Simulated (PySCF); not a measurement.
Run report: P₂H₄ (charge +1), single-point calculation

P₂H₄, charge +1, multiplicity 2, computed with SVWN5/STO-6G, UKS (PySCF 2.14.0).

The geometry is that of the parent species in another charge or spin state. The geometry comes from this level: GFN2-xTB.

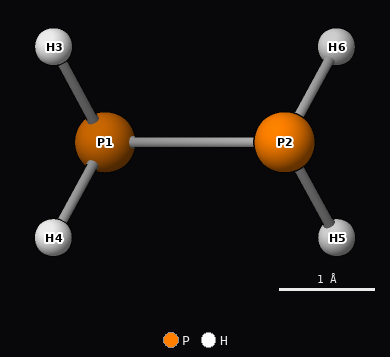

**Figure 1.** The input geometry (ball-and-stick view, seen at a tilt; atoms are numbered from 1 in the order of the input).

### Input (input.py)
```python
from pyscf import gto, dft

mol = gto.M(
    atom='''
P     -0.535019    -0.330513    -1.937555
P      0.535870     0.326998     1.933039
H     -3.095447     0.121472    -1.485740
H     -0.834768    -2.928263    -1.598482
H      3.097734    -0.117446     1.492203
H      0.831631     2.927753     1.596535
''',
    verbose=3,
    spin=1,
    unit='bohr',
    basis='sto-6g',
    max_memory=1860,
    charge=1,
)

mf = dft.UKS(mol, xc='svwn')
mf.conv_tol = 1e-10
mf.grids.level = 5
mf.kernel()
if not mf.converged:
    mf = mf.newton().run(mf.mo_coeff, mf.mo_occ)

e_final = mf.e_tot
print(f'total energy: {e_final:.8f} hartree')
```

Run on 1 thread of Arm Neoverse V1, 24 GiB of memory available, shared host.

Launch command:
```bash
OMP_NUM_THREADS=1 python input.py
```

### The program's output
```
WARN: HOMO -0.221366226753552 >= LUMO -0.221366226753552

converged SCF energy = -679.764963877532  <S^2> = 0.75094825  2S+1 = 2.000948
total energy: -679.76496388 hartree
```

### Key numbers

```csv
quantity,value
outcome,converged
total energy,−679.764964 hartree
basis functions,22
⟨S²⟩,0.751
wall time,3.9 s
peak memory,0.15 GiB
```

### Remarks

The record of the run, not the program, notes: dipole of an ion depends on the origin.
